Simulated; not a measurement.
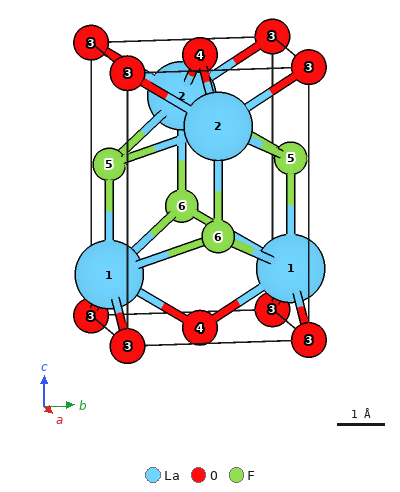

*The structure (ball-and-stick view of the cell of the calculation, seen slightly off an axis; atoms are numbered from 1 in the order of the input).*

## LaOF: single-point calculation

- system: LaOF (P4/nmm, 6 atoms in the cell)
- method: DFT PBE, spin-orbit coupling, plane waves, PAW

It belongs to a series of runs on one base structure; here: spin-orbit coupling: topological invariants. Figures and captions count atoms from 1; the log counts them from 0 in places.

What the program printed
```
La: projections on atomic orbitals take those of the free atom [Kr 4d10] 4f0 5s2 5p6 5d1 6s2, of charge +0.00 (hamiltonian.pseudopotentials.projection_atoms); the dataset's partial waves leave at most 8.5e-6 of an orbital's norm unspanned inside its sphere
band count auto-derived: 72 (N_el = 48.0; filled up to band 48; 60 without output.topological_invariants, output.pair_interaction, output.eigenstates.de_dk, output.active_space.bands or, under a hybrid functional, output.transmission)
Engine: dft, aarch64-unknown-linux-gnu
Pseudopotentials: kind: paw_fr
Pseudopotential: La, paw_fr, valence charge 11, recommended cutoff 420 eV (normal), La.paw#standard-fr
Pseudopotential: O, paw_fr, valence charge 6, recommended cutoff 420 eV (normal), O.paw#standard-fr
Pseudopotential: F, paw_fr, valence charge 7, recommended cutoff 420 eV (normal), F.paw#standard-fr
Functional definition: PBE
  parameter kappa = 0.804
  parameter beta = 0.06672455060314922
  exchange = pbe_x(kappa = kappa, mu = beta*pi^2/3)
  correlation = pbe_c(beta = beta)
non-collinear run that drives no moment, with spin-orbit: no starting moment large enough to seed its density (crystal.atoms[].spin), no starting occupations that ask for one, no magnetisation constraint and no magnetic field, so the semilocal B_xc is pinned to zero
Crystal: 6 atoms, lattice volume = 97.264 Å³
Basis set: ecut = 420 eV, 1893 PW (Γ), exchange–correlation on 54×54×90 points (8 copies of the dense FFT grid, shifted against one another)
Bands: 72, of which v1, the nominal top of the filled ones, is band 48 counted from 1 (47 counted from 0)
Symmetry: 16 space group operations + 16 with time reversal
Magnetic group: BNS 129.412 (UNI 1072), of the structure as read, at distance tolerance 4.6e-5 Å
k-points: 30 of 144
Projection manifold: j_resolved (fully-relativistic pseudo-atomic orbitals)
Non-local potential: La, projectors of the file, l = 0: 3, l = 1: 4, l = 2: 4, l = 3: 6
Non-local potential: O, projectors of the file, l = 0: 2, l = 1: 4, l = 2: 2
Non-local potential: F, projectors of the file, l = 0: 2, l = 1: 4, l = 2: 2
PAW form: soft (Blöchl's): semilocal exchange-correlation on the pseudo side does not see the compensation charge
PAW one-centre angular grid: La, 590 points (default); XC on 64 Gauss nodes
PAW one-centre angular grid: O, 110 points (default); XC on 64 Gauss nodes
PAW one-centre angular grid: F, 110 points (default); XC on 64 Gauss nodes
Initial density: superposition of atomic densities (chi_scale 0.1, normalization cell, long waves kept (reshape's long-wave potential 0.13 eV rms))
Initial wavefunctions: pseudopotential atomic-orbital guess
Functional: x = pbe(κ = 0.804, μ = 0.2195149727645171), c = pbe(β = 0.06672455060314922)
SCF iter   1: F=—  HF=-15292.293660 eV  |F-HF|=—  |Δ(HF+E_count)|=         —  Δρ=5.15e-1  dr2=3.90e2  dr2_m=0.00e0 (ungated)  ethr=3.10e-3  |M|=0.00e0 ∫|m|=0.00e0 μB  |m|>n=0.0e0 m-floor=0.0e0 τ_xc=0.0e0  β_m=0.30  ⟨swp⟩=4.8  Hψ=5210  notcnv=0
preconditioner: auto → Kerker (q_TF=auto, 2.425 Å⁻¹)  [metal: Δε(μ)=0.017 eV  Ē_g=10.834 eV  σ=0.050 eV  W_gap=0.19  n_scr=20 (ndim 8)  ℏωp=25.0 eV  f_vac=0.000  D(μ)=24.46/eV (n_scr^D=504)]
spin=Noncollinear: Kerker preconditioning applied to the charge; magnetization (m_x, m_y, m_z) channels mix plain (no charge-response kernel on spin).
SCF iter   2: F=—  HF=-15280.808646 eV  |F-HF|=—  |Δ(HF+E_count)|=    1.15e1  Δρ=1.62e-1  dr2=2.00e1  dr2_m=0.00e0 (ungated)  ethr=3.10e-3  |M|=0.00e0 ∫|m|=0.00e0 μB  |m|>n=0.0e0 m-floor=0.0e0 τ_xc=0.0e0  β_m=0.27  ⟨swp⟩=11.3  Hψ=5886  notcnv=0  defer=354
preconditioner: auto → Resta (q_TF=auto, 2.425 Å⁻¹)  ε∞=3.3  [insulator: Δε(μ)=7.338 eV  Ē_g=16.308 eV  σ=0.050 eV  W_gap=1.00  n_scr=20 (ndim 8)  ℏωp=25.0 eV  f_vac=0.000  D(μ)=0.00/eV (n_scr^D=0)  ε∞_Penn≈3.3]
spin=Noncollinear: Resta preconditioning applied to the charge; magnetization (m_x, m_y, m_z) channels mix plain (no charge-response kernel on spin).
SCF iter   3: F=—  HF=-15276.786151 eV  |F-HF|=—  |Δ(HF+E_count)|=    4.02e0  Δρ=9.32e-2  dr2=7.17e0  dr2_m=0.00e0 (ungated)  ethr=3.10e-3  |M|=0.00e0 ∫|m|=0.00e0 μB  |m|>n=0.0e0 m-floor=0.0e0 τ_xc=0.0e0  β_m=0.51  ⟨swp⟩=4.9  Hψ=2295  notcnv=0  defer=494
SCF iter   4: F=—  HF=-15274.578686 eV  |F-HF|=—  |Δ(HF+E_count)|=    2.21e0  Δρ=1.91e-2  dr2=3.56e-1  dr2_m=0.00e0 (ungated)  ethr=3.10e-3  |M|=0.00e0 ∫|m|=0.00e0 μB  |m|>n=0.0e0 m-floor=0.0e0 τ_xc=0.0e0  β_m=0.61  ⟨swp⟩=8.5  Hψ=2797  notcnv=0  defer=514
SCF iter   5: F=—  HF=-15274.518079 eV  |F-HF|=—  |Δ(HF+E_count)|=   6.06e-2  Δρ=6.41e-3  dr2=4.97e-2  dr2_m=0.00e0 (ungated)  ethr=7.41e-4  |M|=0.00e0 ∫|m|=0.00e0 μB  |m|>n=0.0e0 m-floor=0.0e0 τ_xc=0.0e0  β_m=0.65  ⟨swp⟩=7.7  Hψ=2576  notcnv=0  defer=586
SCF iter   6: F=—  HF=-15274.521874 eV  |F-HF|=—  |Δ(HF+E_count)|=   3.79e-3  Δρ=4.55e-3  dr2=2.46e-2  dr2_m=0.00e0 (ungated)  ethr=1.04e-4  |M|=0.00e0 ∫|m|=0.00e0 μB  |m|>n=0.0e0 m-floor=0.0e0 τ_xc=0.0e0  β_m=0.71  ⟨swp⟩=5.1  Hψ=1892  notcnv=0  defer=520
SCF iter   7: F=—  HF=-15274.524796 eV  |F-HF|=—  |Δ(HF+E_count)|=   2.92e-3  Δρ=2.82e-3  dr2=1.01e-2  dr2_m=0.00e0 (ungated)  ethr=5.12e-5  |M|=0.00e0 ∫|m|=0.00e0 μB  |m|>n=0.0e0 m-floor=0.0e0 τ_xc=0.0e0  β_m=0.83  ⟨swp⟩=2.9  Hψ=1358  notcnv=0  defer=512
SCF iter   8: F=—  HF=-15274.523209 eV  |F-HF|=—  |Δ(HF+E_count)|=   1.59e-3  Δρ=1.58e-3  dr2=3.84e-3  dr2_m=0.00e0 (ungated)  ethr=2.10e-5  |M|=0.00e0 ∫|m|=0.00e0 μB  |m|>n=0.0e0 m-floor=0.0e0 τ_xc=0.0e0  β_m=0.91  ⟨swp⟩=3.8  Hψ=1400  notcnv=0  defer=512
SCF iter   9: F=—  HF=-15274.522371 eV  |F-HF|=—  |Δ(HF+E_count)|=   8.38e-4  Δρ=1.00e-3  dr2=1.49e-3  dr2_m=0.00e0 (ungated)  ethr=8.01e-6  |M|=0.00e0 ∫|m|=0.00e0 μB  |m|>n=0.0e0 m-floor=0.0e0 τ_xc=0.0e0  β_m=0.96  ⟨swp⟩=3.4  Hψ=1379  notcnv=0  defer=508
SCF iter  10: F=—  HF=-15274.521792 eV  |F-HF|=—  |Δ(HF+E_count)|=   5.79e-4  Δρ=9.09e-5  dr2=6.01e-6  dr2_m=0.00e0 (ungated)  ethr=3.11e-6  |M|=0.00e0 ∫|m|=0.00e0 μB  |m|>n=0.0e0 m-floor=0.0e0 τ_xc=0.0e0  β_m=0.98  ⟨swp⟩=4.6  Hψ=1844  notcnv=0  defer=520
SCF iter  11: F=—  HF=-15274.521899 eV  |F-HF|=—  |Δ(HF+E_count)|=   1.07e-4  Δρ=1.50e-5  dr2=2.63e-7  dr2_m=0.00e0 (ungated)  ethr=1.25e-8  |M|=0.00e0 ∫|m|=0.00e0 μB  |m|>n=0.0e0 m-floor=0.0e0 τ_xc=0.0e0  β_m=0.99  ⟨swp⟩=2.0  Hψ=1823  notcnv=0  defer=504
SCF iter  12: F=-15274.521899 eV  HF=-15274.521899 eV  |F-HF|=1.03e-8  |Δ(HF+E_count)|=   5.49e-7  Δρ=4.74e-6  dr2=1.73e-8  dr2_m=0.00e0 (ungated)  ethr=2.08e-10  |M|=0.00e0 ∫|m|=0.00e0 μB  |m|>n=0.0e0 m-floor=0.0e0 τ_xc=0.0e0  ⟨swp⟩=14.9  Hψ=8212  notcnv=0
Converged-ψ floor refinement (derivative, response, wavefunction or occupation consumer): ⟨swp⟩=9.2  Hψ=10068  notcnv=0
SCF 1 converged in 12 iterations: F = -15274.521899 eV  dr2 = 1.73e-8
  greatest PAW one-centre occupation: 0.973 electrons in one spin orbital (limit 2), on the La atom at site 1 (counted from 0), in its partial waves of l = 0
```

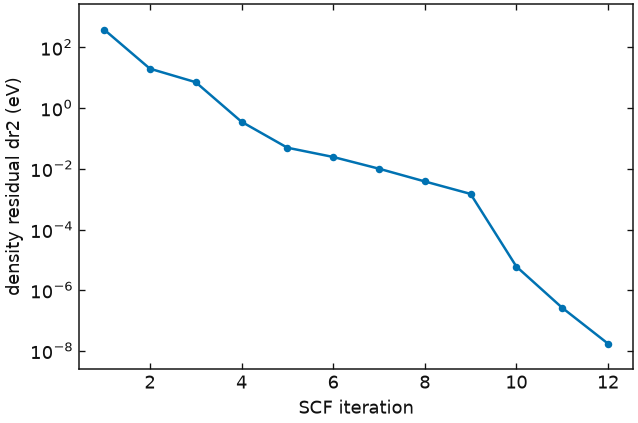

*Convergence of the self-consistent field: density residual dr2 against the SCF iteration.*

The residual falls at every step.

```
NSCF: frozen V_eff on 12 k-points
SCF converged after 12 iterations
Magnetization: |M| = 0.0000 μB,  M = (+0.0000, +0.0000, +0.0000) μB
Absolute magnetization: 0.0000 μB (∫|m|)
  site 0: m = (+0.0000, +0.0000, +0.0000) μB, |m| = 0.0000 μB  (R = 0.97 Å)
  site 1: m = (+0.0000, +0.0000, +0.0000) μB, |m| = 0.0000 μB  (R = 0.97 Å)
  site 2: m = (+0.0000, +0.0000, +0.0000) μB, |m| = 0.0000 μB  (R = 0.97 Å)
  site 3: m = (+0.0000, +0.0000, +0.0000) μB, |m| = 0.0000 μB  (R = 0.97 Å)
  site 4: m = (+0.0000, +0.0000, +0.0000) μB, |m| = 0.0000 μB  (R = 1.00 Å)
  site 5: m = (+0.0000, +0.0000, +0.0000) μB, |m| = 0.0000 μB  (R = 1.00 Å)
Free energy (F): -15274.521899 eV
Harris-Foulkes:  -15274.521899 eV  (|F-HF|=1.03e-8)
Internal energy: -15274.521899 eV  (E = F + TS)
E sigma→0 (E₀):  -15274.521899 eV
Fermi energy:    10.015013 eV
--- Per-component energies (eV) ---
  E_band       = -95.109987
  E_kinetic    = 1150.822202
  E_local      = -2461.932439  (includes V_loc(G=0)·N_el)
  E_nonlocal   = 434.574369
  E_hartree    = 902.899006
  E_xc         = -589.162563
  E_vxc        = -692.090104  (∫ρ·V_xc dr)
  E_paw        = -11560.913569  (= ΣΔE_a)
  E_vpaw       = -332.288272  (= ΣTr[D̂ρ^β])
  E_aug_tail   = 0.008966  (compensation charges beyond the density's cutoff)
  E_ewald      = -3150.817872
  E_smearing   = -0.000000  (= −TS)
  E_closure    = -0.000000  (closes the sum)
  Σ components = -15274.521899   (vs F -15274.521899, Δ=0.00e0)
--- Forces (eV/Å), atoms counted from 1 ---
  atom   1  La    -0.00000000     0.00000000    -0.00112554
  atom   2  La     0.00000000     0.00000000     0.00112554
  atom   3  O      0.00000000     0.00000000    -0.00000000
  atom   4  O     -0.00000000     0.00000000     0.00000000
  atom   5  F      0.00000000     0.00000000    -0.00428896
  atom   6  F     -0.00000000     0.00000000     0.00428896
  max |Σ_I F_I| component: 9.71e-17 eV/Å
--- Stress (GPa, compression-positive) ---
        0.747217       0.000000      -0.000000
        0.000000       0.747217      -0.000000
       -0.000000      -0.000000       0.681216
  P = ⅓ Tr σ = 0.7252 GPa (7.252 kbar)
--- Band table (eV; the first three rows and the last of 30) ---
  k-point 0: bands = ["-21.8502", "-21.8502", "-21.6005", "-21.6005", "-13.4894", "-13.4894", "-13.2874", "-13.2874", "-9.0850", "-9.0850", "-7.5819", "-7.5819", "-6.9115", "-6.9115", "-6.7469", "-6.7469", "-5.0344", "-5.0344", "-4.4621", "-4.4621", "-4.4440", "-4.4440", "-3.4490", "-3.4490", "4.7095", "4.7095", "4.7458", "4.7458", "4.8831", "4.8831", "4.9106", "4.9106", "5.4454", "5.4454", "5.4847", "5.4847", "5.7967", "5.7967", "6.1017", "6.1017", "6.2752", "6.2752", "6.3203", "6.3203", "7.5034", "7.5034", "7.5652", "7.5652", "12.2150", "12.2150", "12.3873", "12.3873", "12.8745", "12.8745", "12.9960", "12.9960", "13.1246", "13.1246", "13.1555", "13.1555", "13.2288", "13.2288", "13.2565", "13.2565", "13.3521", "13.3521", "13.3709", "13.3709", "13.3793", "13.3793", "13.3891", "13.3891"]
  k-point 1: bands = ["-21.8364", "-21.8364", "-21.6148", "-21.6148", "-13.4898", "-13.4898", "-13.2969", "-13.2969", "-9.0696", "-9.0696", "-7.5818", "-7.5818", "-6.9045", "-6.9045", "-6.7346", "-6.7346", "-5.0099", "-5.0099", "-4.4732", "-4.4732", "-4.4343", "-4.4343", "-3.4839", "-3.4839", "4.4561", "4.4561", "4.7140", "4.7140", "4.7598", "4.7598", "5.1622", "5.1622", "5.4621", "5.4621", "5.5068", "5.5068", "5.7780", "5.7780", "6.0528", "6.0528", "6.2531", "6.2531", "6.3410", "6.3410", "7.5574", "7.5574", "7.6275", "7.6275", "12.3793", "12.3793", "12.5328", "12.5328", "12.8743", "12.8743", "12.9652", "12.9652", "13.0768", "13.0768", "13.1340", "13.1340", "13.2177", "13.2177", "13.2261", "13.2261", "13.3375", "13.3375", "13.3676", "13.3676", "13.3745", "13.3745", "13.3850", "13.3850"]
  k-point 2: bands = ["-21.8205", "-21.8205", "-21.6312", "-21.6312", "-13.4894", "-13.4894", "-13.3071", "-13.3071", "-9.0538", "-9.0538", "-7.5816", "-7.5816", "-6.8979", "-6.8979", "-6.7220", "-6.7220", "-4.9824", "-4.9824", "-4.5054", "-4.5054", "-4.4047", "-4.4047", "-3.5203", "-3.5203", "4.2457", "4.2457", "4.7223", "4.7223", "4.7783", "4.7783", "5.1881", "5.1881", "5.4670", "5.4670", "5.5161", "5.5161", "5.7603", "5.7603", "6.0328", "6.0328", "6.2021", "6.2021", "6.4010", "6.4010", "7.6062", "7.6062", "7.6817", "7.6817", "12.6060", "12.6060", "12.7536", "12.7536", "12.8193", "12.8193", "12.9310", "12.9310", "12.9793", "12.9793", "13.1278", "13.1278", "13.1676", "13.1676", "13.2048", "13.2048", "13.3221", "13.3221", "13.3443", "13.3443", "13.3704", "13.3704", "13.4197", "13.4197"]
  k-point 29: bands = ["-21.6191", "-21.6191", "-21.6191", "-21.6191", "-13.3869", "-13.3869", "-13.3869", "-13.3869", "-9.4613", "-9.4613", "-9.4613", "-9.4613", "-6.6308", "-6.6308", "-6.6308", "-6.6308", "-4.8954", "-4.8954", "-4.8954", "-4.8954", "-3.2019", "-3.2019", "-3.2019", "-3.2019", "4.3246", "4.3246", "4.3246", "4.3246", "4.4909", "4.4909", "4.4909", "4.4909", "5.5428", "5.5428", "5.5428", "5.5428", "6.9524", "6.9524", "6.9524", "6.9524", "7.2601", "7.2601", "7.2601", "7.2601", "7.5206", "7.5206", "7.5206", "7.5206", "12.8921", "12.8921", "12.8921", "12.8921", "12.9669", "12.9669", "12.9669", "12.9669", "13.0749", "13.0749", "13.0749", "13.0749", "13.2626", "13.2626", "13.2626", "13.2626", "13.3491", "13.3491", "13.3491", "13.3491", "13.5057", "13.5057", "13.5057", "13.5057"]
--- Löwdin populations: 6 sites ---
  site symbol       q [e]
     0     La      9.9639
     1     La      9.9639
     2      O      6.4962
     3      O      6.4962
     4      F      7.4888
     5      F      7.4888
  spilling = 0.002127 (of n_electrons = 48.000000)
--- Occupation matrices: 2 shells (Löwdin-built; ε = 2.00e-2, provisional) ---
  La0 f_4F: site group C4v (4mm)
  La0 f_4F spinor Tr n = 0.2866  λ = 0.014 0.014 0.015 0.015 0.015 0.015 0.021 0.021 0.022 0.022 0.022 0.022 0.033 0.033  [14× z3 0.14 E3/2(0.57)]
  La1 f_4F: site group C4v (4mm)
  La1 f_4F spinor Tr n = 0.2866  λ = 0.014 0.014 0.015 0.015 0.015 0.015 0.021 0.021 0.022 0.022 0.022 0.022 0.033 0.033  [14× z3 0.14 E3/2(0.57)]
  Tr n, λ and their labels are of the run-group-symmetrised matrices; stabiliser: 32 of 32 elements of G0×{1,Θ} (closed), max defect 1.5e-16 at τ = 4.2e-3
--- Topological invariants of the lowest 48 bands, as many as the electrons (of this functional, at the state reached) ---
  Z2 = 0;(000), z4 = 0
  bands 48 and 49 are separated throughout the zone, as estimated from the states at the SCF's k-points
  smallest direct gap kept (no minimum is searched for): 4.6498 eV, known to 5.9e-4 eV, at k = (0.0000, 0.0000, 0.0000) in reciprocal vectors
  plane       ν
  k1 = 0      0
  k1 = 1/2    0
  k2 = 0      0
  k2 = 1/2    0
  k3 = 0      0
  k3 = 1/2    0
```

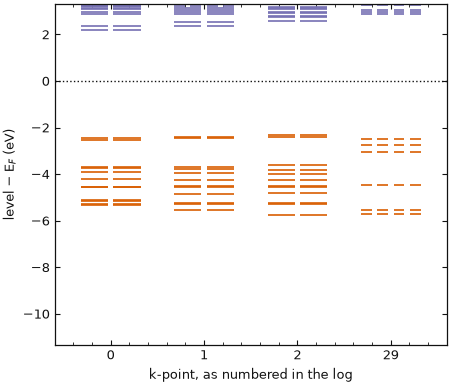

*Kohn–Sham levels near the Fermi level (dotted) at the few k-points that the log prints; levels within 0.02 eV of each other stand side by side.*

Among these points the highest filled and lowest empty levels are 4.53 eV apart; the gap on the full mesh, 4.40 eV, has an edge at a point that isn't printed.

This output came from the following input.

Input
```yaml
crystal:
  lattice:
    - [4.020488483, 0.0, 0.0]
    - [0.0, 4.020488483, 0.0]
    - [0.0, 0.0, 6.0171757314]
  atoms:
    - { symbol: La, position: [0.5, 0.0, 0.2060346902] }
    - { symbol: La, position: [0.0, 0.5, 0.7939653098] }
    - { symbol: O, position: [0.0, 0.0, 0.0] }
    - { symbol: O, position: [0.5, 0.5, 0.0] }
    - { symbol: F, position: [0.5, 0.0, 0.6097578263] }
    - { symbol: F, position: [0.0, 0.5, 0.3902421737] }
basis:
  ecutwfc: 420
  ecutrho_ratio: 4
kpoints:
  mp_grid: { grid: [6, 6, 4] }
hamiltonian:
  xc: pbe
scf:
  occupations: { method: gaussian, width: 0.05 }
output:
  forces: true
  stress: true
  eigenvalues: true
  populations: true
  hubbard: { sites: [{ species: La, l: f }] }
  topological_invariants: true
magnetization:
  noncollinear: true
  spin_orbit: true
```

Launch command:
```bash
dft run input.yaml --threads 8 --pin off --max-ram 15360MiB --backend cpu --events-out ev --progress --plain --runs-dir out
```

Key numbers

```json
{"quantity": "outcome", "value": "converged"}
{"quantity": "space group (tolerance 0.01 Å)", "value": "P4/nmm (129)"}
{"quantity": "electrons treated", "value": "48"}
{"quantity": "free energy", "value": "−15274.5219 eV"}
{"quantity": "Fermi energy", "value": "10.015 eV"}
{"quantity": "gap on the k-point mesh", "value": "4.40 eV"}
{"quantity": "net moment of the cell", "value": "0.00 μB"}
{"quantity": "integrated absolute moment", "value": "0.00 μB"}
{"quantity": "pressure", "value": "0.73 GPa"}
{"quantity": "largest force (length of the vector)", "value": "0.004 eV/Å"}
{"quantity": "hardware", "value": "8 threads of Arm Neoverse N1, 98 GiB of memory available, shared host"}
{"quantity": "wall time", "value": "86 s (CPU time 10 min)"}
{"quantity": "peak memory", "value": "1.3 GiB"}
```
